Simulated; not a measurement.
**A correction line for wB97M-V/def2-TZVPP: vertical ionisation energy**

The vertical ionisation energy (cation less neutral) in eV of 6 molecular compounds of Sn: x at wB97M-V/def2-TZVPP, y at CCSD(T)/def2-TZVPP. Shapes, held fixed at every level: PBE0-D4/def2-TZVP. Flexible molecules stand in one conformer, not always the lowest. Programs: an electronic-structure code.

| molecule | x (eV) | y (eV) |
| --- | --- | --- |
| C2H6OSn (SMILES C[O][Sn][CH3]) | 8.55 | 8.52 |
| CH4S2Sn (SMILES C[S][Sn][SH]) | 9.00 | 8.96 |
| CH3ClSSn (SMILES C[S][Sn][Cl]) | 9.18 | ? |
| Sn(NH2)F | 9.81 | 9.75 |
| Sn(OH)Cl | 9.88 | 9.86 |
| SnClF (SMILES [F][Sn][Cl]) | 10.63 | 10.59 |

Q: Fit y = c + s·x to the known rows and predict y for CH3ClSSn.

A: 
1. Means of the 5 rows: x = 9.5740, y = 9.536.
2. Σ(Δx)² = 2.6425, Σ(Δx·Δy) = 2.6337, so the slope is 2.6337/2.6425 = 0.99667.
3. Intercept: 9.536 − (0.99667) × 9.5740 = -0.006. The largest residual of the fit is 0.021.
4. CH3ClSSn: -0.006 + 0.99667 × 9.18 = 9.14 eV.

CCSD(T)/def2-TZVPP gives 9.15 eV, so the prediction is off by -0.01 eV, within the largest residual. Uncorrected, wB97M-V/def2-TZVPP misses CH3ClSSn by +0.03 eV, and the other rows by 0.04 on average. The line removes about 65 % of this miss. Left out in turn, the other rows are missed by 0.01 eV on average, so much of the error is systematic among these molecules. Cations run unrestricted. For atoms past krypton def2 sets carry core potentials with scalar relativity. Outer-core shells of Sn are correlated, in sets that cover them unevenly.

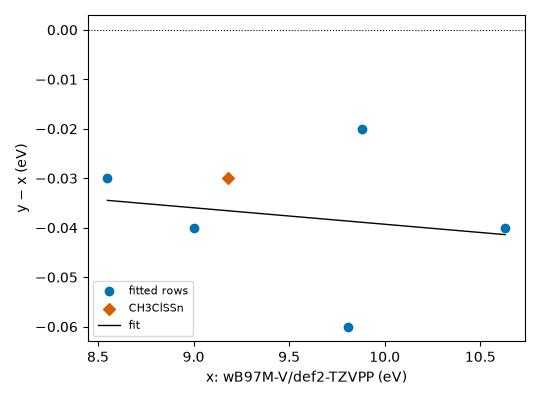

The correction y − x against x, with the fitted line and the withheld molecule.

Wall time of the runs with 3 to 10 atoms in the input: CCSD(T)/def2-TZVPP single point (6 runs), 4.1 to 12 s each on 2 to 4 threads, plus one NVIDIA H100 GPU for 3 of the runs; wB97M-V/def2-TZVPP single point (6 runs), 3 to 26 s each on 2 to 4 threads. They ran on 2 to 4 threads of AMD EPYC 7R13 or Arm Neoverse V2 (where recorded), plus one NVIDIA H100 GPU for 3 of the runs. Each time covers all that its run computed. Some hosts and some GPUs were shared, so the times are rough. The program was a development build.
